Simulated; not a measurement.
# Simulated STM of CO2 on Ag(100), top site, part 2 of 3

Wanted: filled- and empty-state images of CO2 on Ag(100), top site.

Plane-wave DFT, PBE-D3(BJ), built-in PAW (the session's first sound run).

So far. Step 2 (Relaxing the slab): The work function of the upper face is 4.28 eV.

### 3. Images and spectra

This step: plane-wave DFT, PBE-D3(BJ), built-in PAW; Tersoff-Hamann images.

In the Tersoff-Hamann model the current follows the density of the states between the Fermi level and the bias, at the tip's place. That density is a faint tail, so the mesh is dense, empty bands are added and converged tightly, and narrow windows give the spectrum.

Input file input.yaml:

```yaml
crystal:
  lattice:
    - [8.6762002052, 0.0, 0.0]
    - [0.0, 8.6762002052, 0.0]
    - [0.0, 0.0, 23.99]
  atoms:
    - { symbol: Ag, position: [0.0, 0.0, 0.3543142976] }
    - { symbol: Ag, position: [0.0, 0.33333333, 0.3543142976] }
    - { symbol: Ag, position: [0.0, 0.66666667, 0.3543142976] }
    - { symbol: Ag, position: [0.33333333, 0.0, 0.3543142976] }
    - { symbol: Ag, position: [0.33333333, 0.33333333, 0.3543142976] }
    - { symbol: Ag, position: [0.33333333, 0.66666667, 0.3543142976] }
    - { symbol: Ag, position: [0.66666667, 0.0, 0.3543142976] }
    - { symbol: Ag, position: [0.66666667, 0.33333333, 0.3543142976] }
    - { symbol: Ag, position: [0.66666667, 0.66666667, 0.3543142976] }
    - { symbol: Ag, position: [0.1670411096, 0.1670911887, 0.4390723656] }
    - { symbol: Ag, position: [0.1666015862, 0.5, 0.4394066657] }
    - { symbol: Ag, position: [0.1670411096, 0.8329088113, 0.4390723656] }
    - { symbol: Ag, position: [0.5, 0.1666527533, 0.439291771] }
    - { symbol: Ag, position: [0.5, 0.5, 0.4393156474] }
    - { symbol: Ag, position: [0.5, 0.8333472467, 0.439291771] }
    - { symbol: Ag, position: [0.8329588904, 0.1670911887, 0.4390723656] }
    - { symbol: Ag, position: [0.8333984138, 0.5, 0.4394066657] }
    - { symbol: Ag, position: [0.8329588904, 0.8329088113, 0.4390723656] }
    - { symbol: Ag, position: [0.0, 0.0, 0.5226829553] }
    - { symbol: Ag, position: [0.0, 0.3331035078, 0.5243333962] }
    - { symbol: Ag, position: [0.0, 0.6668964922, 0.5243333962] }
    - { symbol: Ag, position: [0.3331175995, 0.0, 0.5242130227] }
    - { symbol: Ag, position: [0.3333664917, 0.3332272328, 0.524279841] }
    - { symbol: Ag, position: [0.3333664917, 0.6667727672, 0.524279841] }
    - { symbol: Ag, position: [0.6668824005, 0.0, 0.5242130227] }
    - { symbol: Ag, position: [0.6666335083, 0.3332272328, 0.524279841] }
    - { symbol: Ag, position: [0.6666335083, 0.6667727672, 0.524279841] }
    - { symbol: C, position: [0.0, 0.0, 0.6622958828] }
    - { symbol: O, position: [0.0, 0.1349952743, 0.662448145] }
    - { symbol: O, position: [1.0, 0.8650047257, 0.662448145] }
kpoints:
  mp_grid: { grid: [8, 8, 1] }
hamiltonian:
  xc: pbe
  dispersion: d3bj
scf:
  occupations: { method: fermi_dirac, width: 0.05 }
  convergence: { dr2_threshold: 1.0e-09 }
  n_extra_bands: 54
efield:
  axis: 3
  dipole_correction: true
  ramp_position: 0.97
  ramp_width: 0.06
output:
  band_densities:
    - { e_range: [-0.3, 0] }
    - { e_range: [-1.0, 0] }
    - { e_range: [-2.0, 0] }
    - { e_range: [0, 0.3] }
    - { e_range: [0, 1.0] }
    - { e_range: [0, 2.0] }
    - { e_range: [-2.0, -1.8] }
    - { e_range: [-1.8, -1.6] }
    - { e_range: [-1.6, -1.4] }
    - { e_range: [-1.4, -1.2] }
    - { e_range: [-1.2, -1.0] }
    - { e_range: [-1.0, -0.8] }
    - { e_range: [-0.8, -0.6] }
    - { e_range: [-0.6, -0.4] }
    - { e_range: [-0.4, -0.2] }
    - { e_range: [-0.2, 0.0] }
    - { e_range: [0.0, 0.2] }
    - { e_range: [0.2, 0.4] }
    - { e_range: [0.4, 0.6] }
    - { e_range: [0.6, 0.8] }
    - { e_range: [0.8, 1.0] }
    - { e_range: [1.0, 1.2] }
    - { e_range: [1.2, 1.4] }
    - { e_range: [1.4, 1.6] }
    - { e_range: [1.6, 1.8] }
    - { e_range: [1.8, 2.0] }
  band_residual_tolerance: 0.0001
  dos: { projected: true, e_range: [-5, 4] }
  write_potential: true
  write_density: true
  volumetric_format: npy
```

Started as:

```console
dft run input.yaml --threads 4 --pin off --max-ram 12288MiB --backend cpu --events-out ev --progress --plain --runs-dir out
```

Numbers of over 12 decimals in the logs are rounded to 6 here.

The program printed:

```text
[...]
Crystal: 30 atoms, lattice volume = 1805.882 Å³
Basis set: ecut = 420 eV, 35321 PW (Γ)
Bands: 319, of which v1, the nominal top of the filled ones, is band 265 counted from 1 (264 counted from 0)
Symmetry: 4 space group operations
[...]
k-points: 25 of 64
[...]
SCF iter   1: F=—  HF=-206332.190697 eV  |F-HF|=—  |Δ(HF+E_count)|=         —  Δρ=1.81e-3  dr2=1.45e-1  ethr=1.77e-3  p=-0.130 e·Å  D=-1.30e-2 V/Å  ΔV_dip=0.31 eV  dr2_dipole=1.43e-2  V_vac-E_F(+/−)=4.54/4.23 eV  ⟨swp⟩=12.8  Hψ=41050  notcnv=0  defer=772
[...]
SCF iter  11: F=-206332.181407 eV  HF=-206332.181407 eV  |F-HF|=5.53e-10  |Δ(HF+E_count)|=  8.73e-11  Δρ=1.02e-7  dr2=1.82e-10  ethr=1.00e-12  p=0.014 e·Å  D=1.42e-3 V/Å  ΔV_dip=-0.03 eV  dr2_dipole=9.00e-12  V_vac-E_F(+/−)=4.28/4.32 eV  ⟨swp⟩=47.5  Hψ=43949  notcnv=0
SCF 1 converged in 11 iterations: F = -206332.181407 eV  dr2 = 1.82e-10
[...]
WARN: The input density's exchange-correlation potential varies sharply where the density is thin. Do not read a vacuum level from v_tot or v_xc, or from such a field of the output density. On a cell that repeats whose density bears no net charge and no dipole along the vacuum's axis use v_es (v_loc + v_h of the components); under efield.dipole_correction with no amplitude use v_es + v_field, which holds any external [...]
SCF converged after 11 iterations
Free energy (F): -206332.181407 eV
[...]
Internal energy: -206332.104177 eV  (E = F + TS)
E sigma→0 (E₀):  -206332.142792 eV
Entropy (-TS):   -0.077229 eV (-2.574 meV/atom)
Fermi energy:    1.415803 eV
Dipole field:    D = 0.001423 V/Å  (p = 0.014206 e·Å, saw-weighted, corrected)
Work function:   Φ+ = 4.2814 eV   Φ− = 4.3155 eV
[...]
--- Band table (eV; the first three rows and the last of 25) ---
  k-point 0: bands = [... 261 lower, 0.2540, 0.2564, 0.2593, 0.2609, 0.7012, 2.4095, 2.4142, 2.4165, ... 50 higher]
  k-point 1: bands = [... 261 lower, -0.0459, 0.3925, 0.7473, 0.8242, 0.8285, 1.9040, 1.9102, 2.4567, ... 50 higher]
  k-point 2: bands = [... 261 lower, 0.1337, 0.8809, 0.9630, 1.4526, 1.4598, 1.4946, 1.4983, 2.0546, ... 50 higher]
  k-point 24: bands = [... 261 lower, 1.6826, 1.6857, 1.8801, 1.8871, 1.8883, 1.8902, 1.9817, 1.9824, ... 50 higher]
--- Band densities, each state counted as filled ---
  window                                       electrons  max residual (eV)  cut levels
  e_range: [-0.3, 0]                            2.125000             2.2e-6           0
  e_range: [-1, 0]                              6.968750             2.2e-6           0
  e_range: [-2, 0]                             13.593750             2.2e-6           0
  e_range: [0, 0.3]                             2.687500             1.7e-5           0
  e_range: [0, 1]                               8.468750             4.3e-5           0
  e_range: [0, 2]                              18.843750             4.7e-5           0
  e_range: [-2, -1.8]                           1.500000             1.1e-6           0
  e_range: [-1.8, -1.6]                         1.250000             8.9e-7           0
  e_range: [-1.6, -1.4]                         1.375000             9.4e-7           0
  e_range: [-1.4, -1.2]                         0.875000             8.6e-7           0
  e_range: [-1.2, -1]                           1.625000             1.0e-6           0
  e_range: [-1, -0.8]                           0.875000             7.5e-7           0
  e_range: [-0.8, -0.6]                         1.281250             8.3e-7           0
  e_range: [-0.6, -0.4]                         1.500000             1.5e-6           0
  e_range: [-0.4, -0.2]                         1.812500             7.9e-7           0
  e_range: [-0.2, 0]                            1.500000             2.2e-6           0
  e_range: [0, 0.2]                             2.062500             1.7e-5           0
  e_range: [0.2, 0.4]                           1.437500             1.9e-5           0
  e_range: [0.4, 0.6]                           1.718750             4.3e-5           0
  e_range: [0.6, 0.8]                           1.906250             3.7e-5           0
  e_range: [0.8, 1]                             1.343750             3.8e-5           0
  e_range: [1, 1.2]                             1.781250             2.6e-5           0
  e_range: [1.2, 1.4]                           1.781250             4.7e-5           0
  e_range: [1.4, 1.6]                           2.375000             3.3e-5           0
  e_range: [1.6, 1.8]                           2.062500             3.3e-5           0
  e_range: [1.8, 2]                             2.375000             3.2e-5           0
```

Wall time 7.9 min (4 threads of Intel Xeon Platinum 8488C (Sapphire Rapids), shared host); peak memory 9.8 GiB.

Reading the cycles: dr2 is the Hartree energy of the density residual (eV), the measure of convergence; HF is the Harris–Foulkes estimate of the energy, which meets the free energy F at convergence.

This step gave:

```yaml
energy_at_zero_smearing: -206332.1428 eV
work_function_upper_face: 4.281 eV
work_function_lower_face: 4.316 eV
dipole_along_the_normal: 0.01421 e·Å
decay_constant_at_minus_0p3_v: 1.131 Å⁻¹
decay_constant_at_minus_1_v: 1.144 Å⁻¹
decay_constant_at_minus_2_v: 1.157 Å⁻¹
decay_constant_at_plus_0p3_v: 1.121 Å⁻¹
decay_constant_at_plus_1_v: 1.094 Å⁻¹
decay_constant_at_plus_2_v: 0.9028 Å⁻¹
step_between_the_vacuum_levels: -0.03413 eV
```

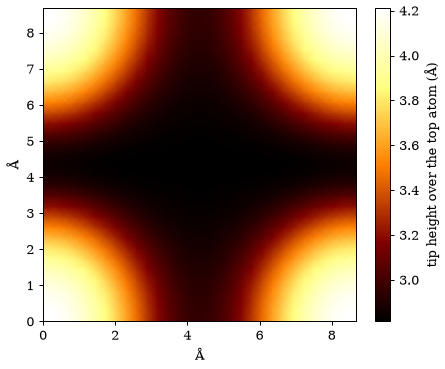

Tip height over the top atom over a1 and a2. Constant current at the density 6.000e-07 e/Å^3, sample bias +1 V. The cell is repeated, with its origin at the lower left corner.

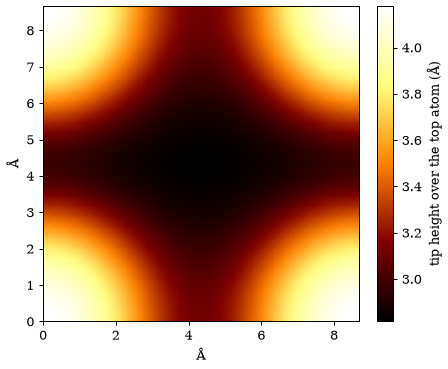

Tip height over the top atom over a1 and a2. Constant current at the density 6.558e-06 e/Å^3, sample bias +2 V. The cell is repeated, with its origin at the lower left corner.

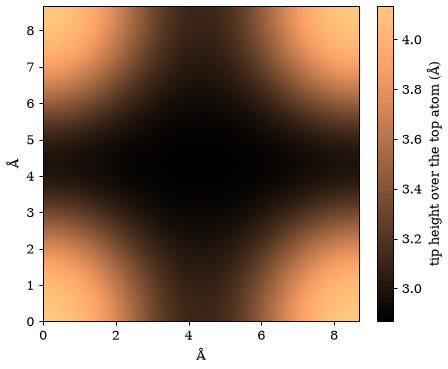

Tip height over the top atom over a1 and a2. Constant current at the density 3.480e-07 e/Å^3, sample bias -1 V. The cell is repeated, with its origin at the lower left corner.

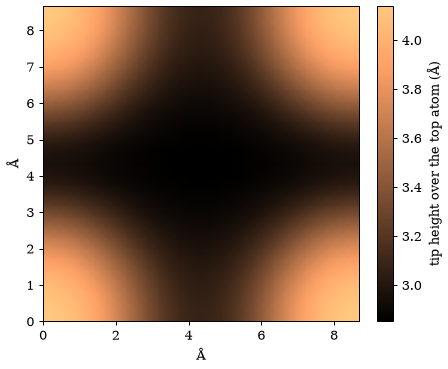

Tip height over the top atom over a1 and a2. Constant current at the density 3.748e-07 e/Å^3, sample bias -2 V. The cell is repeated, with its origin at the lower left corner.

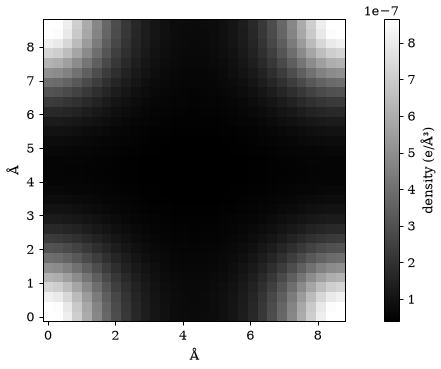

Density over a1 and a2. Constant height 3.5 Å over the top atom, sample bias -0.3 V. The cell is repeated, with its origin at the lower left corner.

Local density of states 4 A over the top atom against energy, zero at the Fermi level; values in e/(Å³ eV):

| energy (eV) | mean over the cell | over C (atom 28) | over O (atom 29) |
| --- | --- | --- | --- |
| -1.90 | 8.6e-9 | 6.1e-8 | 4.3e-8 |
| -1.70 | 2.9e-9 | 2.1e-8 | 1.5e-8 |
| -1.50 | 1.0e-8 | 7.2e-8 | 5.1e-8 |
| -1.30 | 5.5e-9 | 4.0e-8 | 2.9e-8 |
| -1.10 | 7.4e-9 | 5.3e-8 | 3.9e-8 |
| -0.90 | 7.2e-9 | 5.2e-8 | 3.8e-8 |
| -0.70 | 8.1e-8 | 3.5e-7 | 2.6e-7 |
| -0.50 | 1.1e-7 | 5.0e-7 | 3.6e-7 |
| -0.30 | 1.5e-7 | 6.9e-7 | 5.0e-7 |
| -0.10 | 2.0e-7 | 9.5e-7 | 6.8e-7 |
| 0.10 | 1.4e-7 | 6.6e-7 | 4.8e-7 |
| 0.30 | 2.3e-7 | 1.1e-6 | 8.1e-7 |
| 0.50 | 1.5e-7 | 7.7e-7 | 5.6e-7 |
| 0.70 | 3.5e-7 | 1.9e-6 | 1.4e-6 |
| 0.90 | 1.3e-7 | 6.7e-7 | 5.0e-7 |
| 1.10 | 3.2e-7 | 1.7e-6 | 1.3e-6 |
| 1.30 | 1.3e-6 | 4.8e-6 | 3.7e-6 |
| 1.50 | 2.3e-6 | 8.3e-6 | 6.4e-6 |
| 1.70 | 4.0e-6 | 1.4e-5 | 1.1e-5 |
| 1.90 | 4.3e-6 | 1.5e-5 | 1.2e-5 |

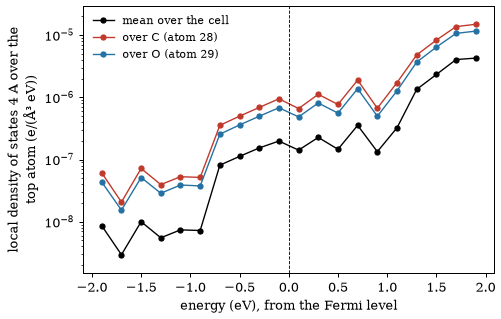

Local density of states 4 A over the top atom, plotted against energy.

States from 0 to 1 eV. The planar mean of the window's density by height over the top atom:

| height over the top atom (Å) | planar mean of the window's density (e/Å³) |
| --- | --- |
| 1.50 | 3.8e-5 |
| 1.75 | 2.4e-5 |
| 2.00 | 1.5e-5 |
| 2.25 | 8.8e-6 |
| 2.50 | 5.2e-6 |
| 2.75 | 3.1e-6 |
| 3.00 | 1.8e-6 |
| 3.25 | 1.0e-6 |
| 3.50 | 6.0e-7 |
| 3.75 | 3.5e-7 |
| 4.00 | 2.0e-7 |
| 4.25 | 1.2e-7 |
| 4.50 | 6.7e-8 |
| 4.75 | 3.9e-8 |
| 5.00 | 2.3e-8 |
| 5.25 | 1.3e-8 |
| 5.50 | 7.9e-9 |
| 5.75 | 4.8e-9 |
| 6.00 | 3.0e-9 |
| 6.25 | 1.9e-9 |
| 6.50 | 1.4e-9 |
| 6.75 | 1.1e-9 |

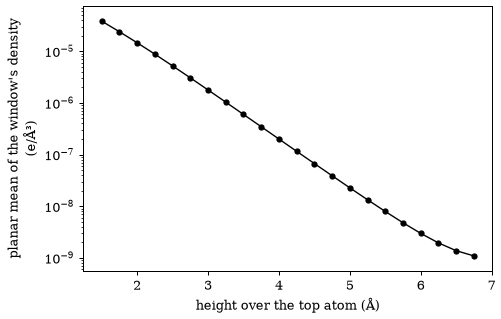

Planar mean of the window's density, plotted against height over the top atom.

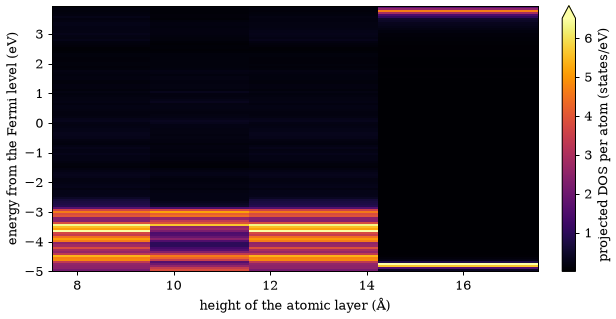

Projected DOS per atom over height of the atomic layer and energy from the Fermi level. Layers: Ag9 Ag9 Ag9 CO2 from below.

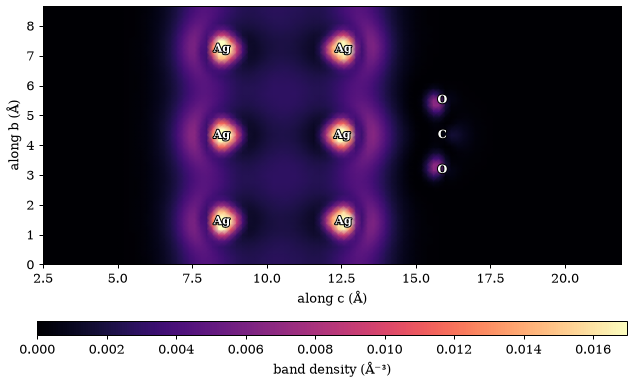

Band density in the cb plane at fractional x = 0.000, with atoms of Ag and C and O within 0.2 Å of it. The map starts off the cell's origin, so that atoms lie inside it. The far vacuum is left out of the map.

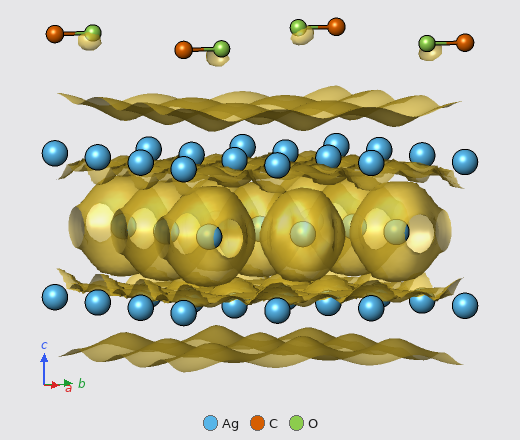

Surface of band density = 0.0028 Å⁻³, which holds about 70 % of the integral of its size.

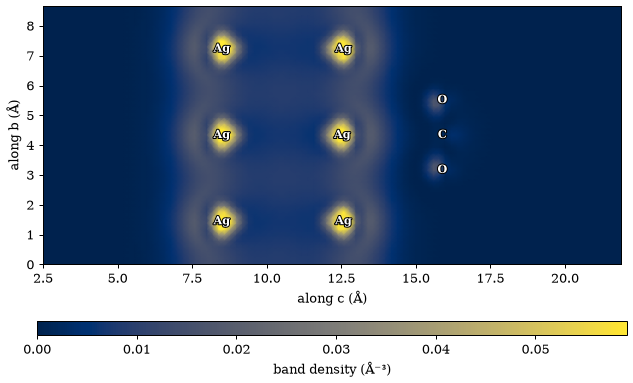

Band density in the cb plane at fractional x = 0.000, with atoms of Ag and C and O within 0.2 Å of it. The map starts off the cell's origin, so that atoms lie inside it. The far vacuum is left out of the map.

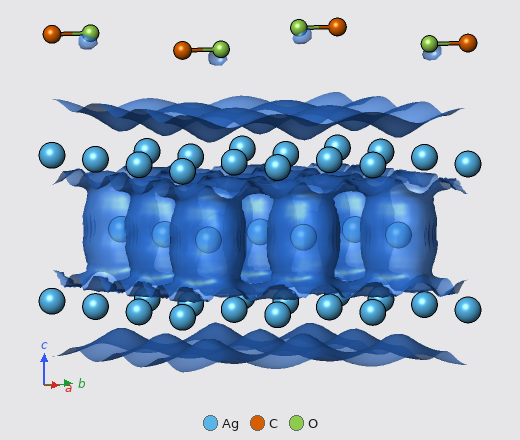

Surface of band density = 0.0094 Å⁻³, which holds about 70 % of the integral of its size.

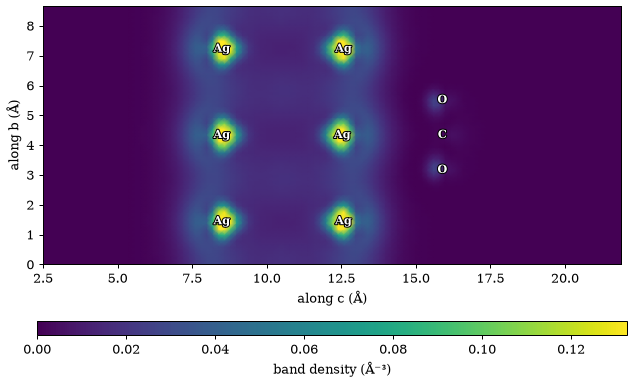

Band density in the cb plane at fractional x = 0.000, with atoms of Ag and C and O within 0.2 Å of it. The map starts off the cell's origin, so that atoms lie inside it. The far vacuum is left out of the map.

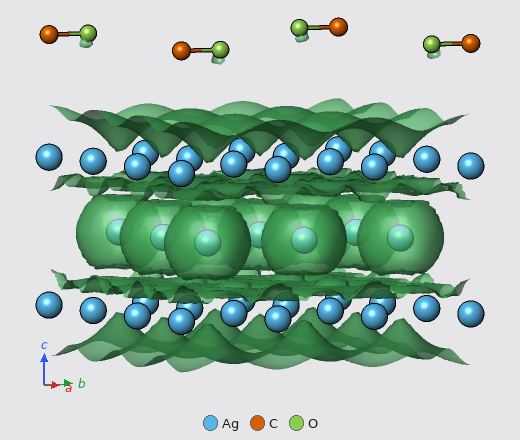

Surface of band density = 0.019 Å⁻³, which holds about 70 % of the integral of its size.

By hand: a state at energy E under a flat barrier decays with κ = 0.512 √(barrier in eV) Å⁻¹. For the window at +0.3 V the mean barrier is 4.28 − (+0.15) = 4.13 eV, so κ = 1.04 Å⁻¹ for states at the zone centre; the fit gives 1.12 Å⁻¹. It is larger, as for states with momentum along the surface, which decay faster.

Over the biases and setpoints the corrugation runs from 1.3 to 1.4 Å.

(Part 2 of 3 ends here.)

[Logs are printed without paths, hosts, clocks, repeated set-up lines and the standing remarks that a program may print on its own settings, such as how far it seeks lower states.]

[Hosts, paths, dates, database ids (printed as entryN), source tags and the programs' standing remarks are cut or masked in the printed files.]
